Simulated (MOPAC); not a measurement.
# GeH2I (SMILES [GeH2][I]) at PM6-DH+

What is the vertical ionisation energy of GeH2I at PM6-DH+? 

Program for the calculation: MOPAC 23.2.5.

12 further runs of the same task are left out: 12 set aside as unsound or not needed.

## 1. Starting point

GeH2I has 4 atoms, charge 0, and is taken as a doublet. As SMILES, `[GeH2][I]`. Geometry: optimised at PM6-DH+.

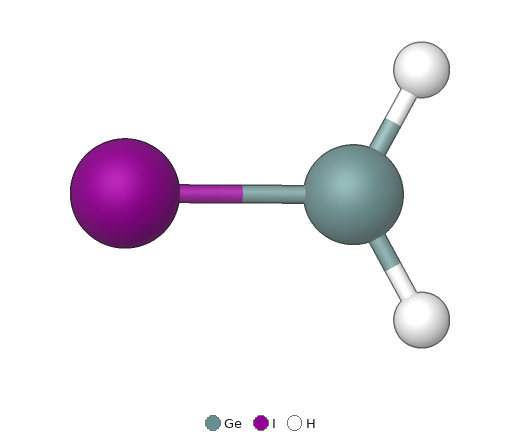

The structure, seen from a chosen angle (germanium teal, iodine purple, hydrogen white).

## 2. The harmonic vibrations at PM6-DH+

run.mop

```
pm6-dh+ uhf thermo force aux(precision=9) threads=1
GeH2I charge 0
[GeH2][I]
Ge    -0.074142 +1    -0.189964 +1    -0.318476 +1
I      1.495155 +1    -0.188656 +1     1.532385 +1
H     -1.328126 +1    -1.013047 +1    -0.205155 +1
H      0.242226 +1     0.631641 +1    -1.538219 +1
```

Started as:

```
$ mopac run.mop
```

run.out:

```text
MOPAC v23.2.5
PM6-DH+ CALCULATION RESULTS
[...]
           Empirical Formula: H2 Ge I  =     4 atoms
      MOLECULAR POINT GROUP   :   C2v
[...]
          *                 WARNING                   *
          *                                           *
[...]
          *              END OF WARNING               *
          *                                           *
[...]
 DIPOLE           X         Y         Z       TOTAL
 POINT-CHG.    -1.797     0.000     0.001     1.797
 HYBRID         0.782    -0.000     0.000     0.782
 SUM           -1.015     0.000     0.001     1.015
          GRADIENT NORM =   0.02734
[...]
          ZERO POINT ENERGY       9.234 KCAL/MOL
[...]
 FREQUENCY           252.14         Ge1 -- I 2         +52.9% (111.0%)    100.0%
[...]
 FREQUENCY           358.22         Ge1 -- H 4         +49.8% ( 52.1%)      0.0%
[...]
 FREQUENCY           421.97         Ge1 -- H 3         +49.5% (102.5%)      3.9%
[...]
 FREQUENCY           760.83         Ge1 -- H 3         +50.0% ( 57.6%)      0.6%
[...]
 FREQUENCY          2296.17         Ge1 -- H 4         +50.0% ( 72.0%)     99.6%
[...]
 FREQUENCY          2369.84         Ge1 -- H 3         +50.0% ( 69.3%)     99.8%
[...]
   TEMP. (K)   PARTITION FUNCTION   H.O.F.    ENTHALPY  HEAT CAPACITY ENTROPY
                                   KCAL/MOL   CAL/MOLE    CAL/K/MOL  CAL/K/MOL
 298.00  VIB.     0.2037D+01                   761.6785     5.4623     3.9702
         ROT.     0.2028D+05                   888.2803     2.9808    22.6884
         INT.     0.4131D+05                  1649.9588     8.4431    26.6587
         TRA.     0.2765D+28                  1480.4672     4.9680    41.8043
         TOT.                       25.230    3130.4259    13.4111    68.4630
 200.00  VIB.     0.1364D+01                   294.7203     3.9192     2.0905
         ROT.     0.1115D+05                   596.1613     2.9808    21.4998
[...]
           FORCE CONSTANT IN CARTESIAN COORDINATES (Millidynes/A)
    ATOM   CHEMICAL       X               Y               Z
   NUMBER   SYMBOL  FORCE CONSTANT  FORCE CONSTANT  FORCE CONSTANT
      1      Ge        2.996533        4.659664        0.246750
      2       I        1.863856        0.080471        0.013571
      3       H        0.904518        2.511237        0.036154
      4       H        0.904515        2.511240        0.036154
[...]
 * JOB ENDED NORMALLY *
[...]
```

It took 0.08 s on 1 thread of Intel Xeon 6975P-C (Granite Rapids), shared host.

## 3. The singlet cation: the energy at PM6-DH+

mol.mop

```
1SCF DISP CHARGE=1 PM6-DH+ AUX(PRECISION=6) T=10M THREADS=1
GeH2I, PM6-DH+

Ge    -0.074142 +1    -0.189964 +1    -0.318476 +1
I      1.495155 +1    -0.188656 +1     1.532385 +1
H     -1.328126 +1    -1.013047 +1    -0.205155 +1
H      0.242226 +1     0.631641 +1    -1.538219 +1
```

Started as:

```
$ mopac mol.mop
```

mol.out:

```text
MOPAC v23.2.5
PM6-DH+ CALCULATION RESULTS

 *  PM6-DH+    - CORRECT DISPERSION AND HYDROGEN BOND TERMS USING PM6-DH+
 *
 *
 *
 *                 CHARGE ON SYSTEM = +1
 *
 *
 *
 *  1SCF       - DO 1 SCF AND THEN STOP
 *  THREADS=1  - MULTI-THREADING NOT USED
 *  AUX        - OUTPUT AUXILIARY INFORMATION
 *  DISP       - PRINT DISPERSION AND HYDROGEN BOND ENERGIES
1SCF DISP CHARGE=1 PM6-DH+ AUX(PRECISION=6) T=10M THREADS=1
 GeH2I, PM6-DH+

   ATOM   CHEMICAL          X               Y               Z
  NUMBER   SYMBOL      (ANGSTROMS)     (ANGSTROMS)     (ANGSTROMS)

     1      Ge         -0.07414200  *  -0.18996400  *  -0.31847600  *
     2       I          1.49515500  *  -0.18865600  *   1.53238500  *
     3       H         -1.32812600  *  -1.01304700  *  -0.20515500  *
     4       H          0.24222600  *   0.63164100  *  -1.53821900  *

          CARTESIAN COORDINATES

    NO.       ATOM           X           Y           Z

     1        Ge         -0.0741     -0.1900     -0.3185
     2         I          1.4952     -0.1887      1.5324
     3         H         -1.3281     -1.0130     -0.2052
     4         H          0.2422      0.6316     -1.5382

 "Third-Generation Hydrogen-Bonding Corrections for Semiempirical QM Methods and Force Fields"

           Empirical Formula: H2 Ge I  =     4 atoms

      MOLECULAR POINT GROUP   :   C2v

      RHF CALCULATION, NO. OF DOUBLY OCCUPIED LEVELS = 6

          *********************************************
          *                                           *
          *                 WARNING                   *
          *                                           *
          *********************************************

          Dispersion parameters missing for Germanium

          *********************************************
          *                                           *
          *              END OF WARNING               *
          *                                           *
          *********************************************

 -------------------------------------------------------------------------------
 1SCF DISP CHARGE=1 PM6-DH+ AUX(PRECISION=6) T=10M THREADS=1
 GeH2I, PM6-DH+

     1SCF WAS SPECIFIED, SO BFGS WAS NOT USED
     SCF FIELD WAS ACHIEVED

                              PM6-DH+ CALCULATION

          FINAL HEAT OF FORMATION =        211.03041 KCAL/MOL =     882.95125 KJ/MOL

          TOTAL ENERGY            =      -8016.93938 KCAL/MOL = ELECTRONIC ENERGY + CORE-CORE REPULSION
          ENERGY OF ATOMS         =       8228.03972 KCAL/MOL
                              SUM =        211.10034 KCAL/MOL
          DISPERSION ENERGY       =         -0.06993 KCAL/MOL
                              SUM =        211.03041 KCAL/MOL = FINAL HEAT OF FORMATION

          TOTAL ENERGY            =       -347.64740 EV
          ELECTRONIC ENERGY       =       -601.97358 EV
          CORE-CORE REPULSION     =        254.32618 EV
          COSMO AREA              =        110.02 SQUARE ANGSTROMS
          COSMO VOLUME            =         99.89 CUBIC ANGSTROMS

          IONIZATION POTENTIAL    =         14.943434 EV
          HOMO LUMO ENERGIES (EV) =        -14.943 -7.908
          NO. OF FILLED LEVELS    =          6
          MOLECULAR WEIGHT        =        201.5103         POINT GROUP:  C2v

          MOLECULAR DIMENSIONS (Angstroms)

            Atom       Atom       Distance
            H     4    I     2     3.41633
            H     3    I     2     2.43176
            H     4   Ge     1     0.00030

          SCF CALCULATIONS        =          1

          WALL-CLOCK TIME         =      0.008 SECONDS
          COMPUTATION TIME        =      0.004 SECONDS

   ATOM   CHEMICAL          X               Y               Z
  NUMBER   SYMBOL      (ANGSTROMS)     (ANGSTROMS)     (ANGSTROMS)

     1      Ge         -0.07414200  *  -0.18996400  *  -0.31847600  *
     2       I          1.49515500  *  -0.18865600  *   1.53238500  *
     3       H         -1.32812600  *  -1.01304700  *  -0.20515500  *
     4       H          0.24222600  *   0.63164100  *  -1.53821900  *

                             CARTESIAN COORDINATES

   1   Ge       -0.074142000    -0.189964000    -0.318476000
   2    I        1.495155000    -0.188656000     1.532385000
   3    H       -1.328126000    -1.013047000    -0.205155000
   4    H        0.242226000     0.631641000    -1.538219000

           Empirical Formula: H2 Ge I  =     4 atoms

      MOLECULAR POINT GROUP   :   C2v

                  EIGENVALUES
 -25.94207 -24.26645 -18.44756 -16.82722 -15.43207 -14.94343  -7.90785  -6.83365
  -3.19155  -2.93264 102.58627 102.65774 102.82209 103.53502 103.54610

              NET ATOMIC CHARGES AND DIPOLE CONTRIBUTIONS

  ATOM NO.   TYPE          CHARGE      No. of ELECS.   s-Pop       p-Pop       d-Pop
    1         Ge           0.785096        3.2149     1.24790     1.96700
    2          I           0.072090        6.9279     1.95416     4.96963     0.00412
    3          H           0.071396        0.9286     0.92860
    4          H           0.071419        0.9286     0.92858
 DIPOLE           X         Y         Z       TOTAL
 POINT-CHG.    -4.503    -0.004    -5.311     6.963
 HYBRID         0.580     0.001     0.685     0.898
 SUM           -3.922    -0.003    -4.626     6.065

          ATOMIC ORBITAL ELECTRON POPULATIONS

     Atom    s        px        py        pz      x^2-y^2     xz        z^2       yz        xy
    1 Ge   1.24790   0.71974   0.50993   0.73734
    2  I   1.95416   1.61131   1.86324   1.49508   0.00053   0.00207   0.00087   0.00038   0.00027
    3  H   0.92860
    4  H   0.92858

 *                    *
 * JOB ENDED NORMALLY *
 *                    *

 TOTAL JOB TIME:             0.02 SECONDS

 == MOPAC DONE ==
```

Run time: 0.04 s. Hardware: 1 thread of Intel Xeon 6975P-C (Granite Rapids), shared host.

## 4. Outcome

Level: PM6-DH+.

```
                                          quantity           value
                 run 2, PM6-DH+: heat of formation   25.2 kcal/mol
        run 2, PM6-DH+: lowest harmonic wavenumber        252 cm⁻¹
       run 2, PM6-DH+: highest harmonic wavenumber       2370 cm⁻¹
                 run 2, PM6-DH+: zero-point energy     38.6 kJ/mol
                      singlet cation: total energy    -12.77581 Eh
                       singlet cation: HOMO energy       -14.94 eV
                       singlet cation: LUMO energy        -7.91 eV
                     singlet cation: HOMO–LUMO gap         7.03 eV
                 singlet cation: dispersion energy    -0.29 kJ/mol
                 singlet cation: heat of formation  211.0 kcal/mol
vertical ionisation energy (to the singlet cation)        8.057 eV
```

What this shows: The vertical ionisation energy comes to 8.06 eV (777 kJ/mol). Only the singlet of the ionised species was computed; a triplet could lie lower. All 6 modes (run 2, PM6-DH+) are real, so the shape is a minimum at this level.
